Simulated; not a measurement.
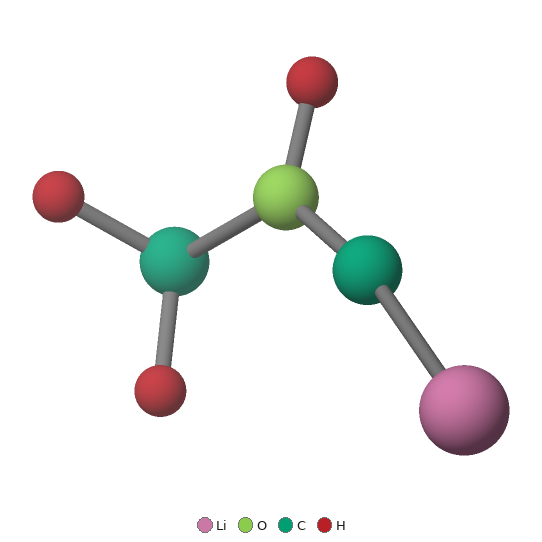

The computed structure is the end point of a PBE0-D4/def2-TZVP optimisation. No frequency run is at hand to confirm it as a minimum. Level of theory: RKS PBE0-D4/def2-TZVPP.

Q: Give the dispersion correction at this level.

A: −7.6 kJ/mol.

Q: Estimate the HOMO–LUMO gap.

A: 2.67 eV.

Q: What is the HOMO energy (Kohn–Sham orbital)?

A: −4.09 eV.

Time and hardware: the PBE0-D4/def2-TZVPP run behind this (7 atoms in its input) took 2 s of wall time on 2 threads of Arm Neoverse V2. The host was shared, so the time is rough. The program was a development build.
